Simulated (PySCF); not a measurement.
# Two runs on C$_{4}$H$_{8}$Si

System: C$_{4}$H$_{8}$Si.
Method of run A: GIAO PBE0/6-31G* NMR shielding, non-relativistic, gas phase (PySCF 2.14.0).

The geometry comes from this level: PBE0-D3(BJ)/def2-SVP. Text and figures count atoms from 1; the logs count them from 0 in places.

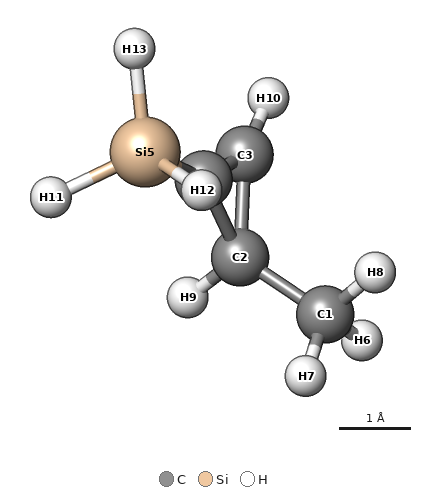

Fig. 1: The structure as given in the input (ball-and-stick view, seen at a tilt; atoms are numbered from 1 in the order of the input).

**Input file, run A**
```
{"job": {"kind": "nmr", "xc": "PBE0", "basis": "6-31G*", "pop": true}, "charge": 0, "multiplicity": 1}
C      1.743810    -0.942335     0.373171
C      0.903176    -0.422644    -0.770043
C      0.357758     0.956438    -0.791631
C     -0.535929     0.031517    -0.556961
Si    -2.258098    -0.512519    -0.180505
H      2.815679    -0.752445     0.198791
H      1.619051    -2.030300     0.497709
H      1.463964    -0.457975     1.321670
H      1.139873    -0.898407    -1.737084
H      0.576269     2.017512    -0.898407
H     -2.720347    -1.464924    -1.235199
H     -2.282225    -1.220090     1.135408
H     -3.183289     0.658322    -0.127690
```

The first line tells a small driver script what to run in PySCF; the rest is the geometry in Å.

Launched with:
```bash
OMP_NUM_THREADS=1 python <driver script> task.json out
```

Hardware: 1 CPU thread, shared host.

**Output (run A)**
```
coarse grid: 10928 points
cycle   1  E = -446.3157636963  dE =  4.459e-01  |g| = 3.474e-01  |ddm| = 3.174e+00
cycle   2  E = -446.3101008806  dE =  5.663e-03  |g| = 3.801e-01  |ddm| = 8.121e-01
cycle   3  E = -446.3499334621  dE = -3.983e-02  |g| = 4.591e-02  |ddm| = 4.606e-01
cycle   4  E = -446.3501933934  dE = -2.599e-04  |g| = 3.213e-02  |ddm| = 6.174e-02
cycle   5  E = -446.3504444417  dE = -2.510e-04  |g| = 8.223e-03  |ddm| = 3.286e-02
cycle   6  E = -446.3504611321  dE = -1.669e-05  |g| = 1.756e-03  |ddm| = 8.391e-03
cycle   7  E = -446.3504619070  dE = -7.749e-07  |g| = 2.494e-04  |ddm| = 1.896e-03
final grid: 99736 points
cycle   8  E = -446.2995532946  dE = -1.365e-05  |g| = 6.031e-03  |ddm| = 1.453e-02
cycle   9  E = -446.2995503994  dE =  2.895e-06  |g| = 6.923e-03  |ddm| = 1.460e-02
cycle  10  E = -446.2995637581  dE = -1.336e-05  |g| = 4.962e-04  |ddm| = 7.928e-03
cycle  11  E = -446.2995638138  dE = -5.569e-08  |g| = 1.760e-04  |ddm| = 5.862e-04
cycle  12  E = -446.2995638202  dE = -6.449e-09  |g| = 7.272e-05  |ddm| = 1.881e-04
cycle  13  E = -446.2995638215  dE = -1.291e-09  |g| = 1.660e-05  |ddm| = 7.332e-05
cycle  14  E = -446.2995638216  dE = -6.946e-11  |g| = 3.278e-06  |ddm| = 2.009e-05
converged SCF energy = -446.2995638216

GIAO shielding tensors (ppm)
atom      isotropic    diamagn.    paramagn.     s11        s22        s33       span
  0 C      170.970     249.265     -78.295    149.214    168.087    195.608     46.393
  1 C      178.746     249.117     -70.371    133.242    154.843    248.151    114.909
  2 C       57.881     262.949    -205.067    -90.977     84.320    180.301    271.277
  3 C       79.240     252.881    -173.641    -47.109     79.956    204.872    251.981
  4 Si     470.651     883.557    -412.906    440.815    477.404    493.735     52.920
  5 H       30.538      29.529       1.009     26.705     28.685     36.224      9.519
  6 H       30.441      30.060       0.381     26.686     29.053     35.583      8.897
  7 H       31.834      30.844       0.990     28.784     29.884     36.832      8.048
  8 H       30.234      29.588       0.646     24.215     27.949     38.537     14.322
  9 H       23.860      30.291      -6.431     19.553     25.775     26.252      6.699
 10 H       27.426      28.862      -1.435     24.416     25.793     32.070      7.654
 11 H       27.414      29.873      -2.459     24.382     26.164     31.696      7.314
 12 H       27.320      29.026      -1.706     24.035     26.074     31.851      7.816
```

For run B the input was changed thus:
```diff
-"basis": "6-31G*"
+"basis": "STO-3G"
```

Predict how the results change.

The total energy of run B is 3259.8 kcal/mol higher, which measures the change of settings and not a stability. The HOMO goes from −7.07 to −5.21 eV. The LUMO goes from −0.23 to 3.44 eV. The dipole moment goes from 0.59 to 0.65 D. Of all shieldings, the largest change is that of Si5, by +123.8 ppm. The SCF takes 11 iterations against 14. The basis functions go from 90 to 37.

**Output (run B)**
```
coarse grid: 10928 points
cycle   1  E = -441.1137987435  dE =  3.383e-01  |g| = 2.189e-01  |ddm| = 4.428e+00
cycle   2  E = -441.1164057562  dE = -2.607e-03  |g| = 2.237e-01  |ddm| = 6.178e-01
cycle   3  E = -441.1292486943  dE = -1.284e-02  |g| = 8.937e-02  |ddm| = 3.433e-01
cycle   4  E = -441.1315776211  dE = -2.329e-03  |g| = 1.086e-02  |ddm| = 1.155e-01
cycle   5  E = -441.1316118645  dE = -3.424e-05  |g| = 2.467e-03  |ddm| = 1.530e-02
cycle   6  E = -441.1316137746  dE = -1.910e-06  |g| = 3.237e-04  |ddm| = 3.777e-03
final grid: 99736 points
cycle   7  E = -441.1046707285  dE = -6.041e-06  |g| = 2.754e-03  |ddm| = 1.154e-02
cycle   8  E = -441.1046718676  dE = -1.139e-06  |g| = 2.151e-03  |ddm| = 7.231e-03
cycle   9  E = -441.1046733631  dE = -1.495e-06  |g| = 2.488e-04  |ddm| = 3.129e-03
cycle  10  E = -441.1046733832  dE = -2.014e-08  |g| = 3.294e-05  |ddm| = 3.813e-04
cycle  11  E = -441.1046733833  dE = -1.066e-10  |g| = 2.886e-05  |ddm| = 6.941e-05
converged SCF energy = -441.1046733833

GIAO shielding tensors (ppm)
atom      isotropic    diamagn.    paramagn.     s11        s22        s33       span
  0 C      212.675     245.448     -32.773    201.036    208.159    228.829     27.794
  1 C      216.745     251.340     -34.595    174.507    194.168    281.560    107.053
  2 C      120.924     264.088    -143.164    -11.996    157.262    217.505    229.500
  3 C      130.415     261.485    -131.070     14.441    136.625    240.179    225.738
  4 Si     594.479     868.756    -274.276    571.496    588.846    623.096     51.599
  5 H       31.542      29.600       1.942     26.833     28.325     39.470     12.637
  6 H       31.557      30.644       0.913     26.906     28.935     38.829     11.923
  7 H       32.512      32.421       0.091     27.623     30.220     39.692     12.069
  8 H       31.978      31.746       0.232     25.855     28.459     41.620     15.765
  9 H       26.068      32.008      -5.940     21.854     26.926     29.423      7.568
 10 H       30.456      29.960       0.496     26.551     28.141     36.676     10.125
 11 H       30.470      31.322      -0.852     26.462     28.615     36.332      9.869
 12 H       30.279      30.191       0.088     26.483     28.123     36.231      9.748
```

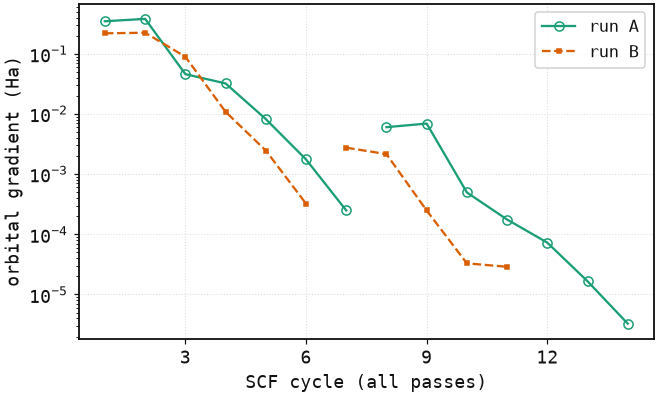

Fig. 2: Convergence of the two runs: orbital gradient against the SCF cycle. A break in a curve parts two SCF passes (coarse and final grid). Run A takes 14 cycles in all, and run B takes 11.

**The two runs side by side**

```tsv
quantity	run A	run B
outcome	converged	converged
total energy (hartree)	−446.299564	−441.104673
HOMO (eV)	−7.07	−5.21
LUMO (eV)	−0.23	3.44
dipole moment (D)	0.59	0.65
shielding of C1 (ppm)	171.0	212.7
shielding of C2 (ppm)	178.7	216.7
shielding of C3 (ppm)	57.9	120.9
shielding of C4 (ppm)	79.2	130.4
shielding of Si5 (ppm)	470.7	594.5
shielding of H11 (ppm)	27.4	30.5
shielding of H12 (ppm)	27.4	30.5
SCF iterations	14	11
basis functions	90	37
wall time (shared host)	7.5 s	3.3 s
```

Hardware used for the timed runs behind this: one thread of Arm Neoverse V1. The machines were shared with other jobs.
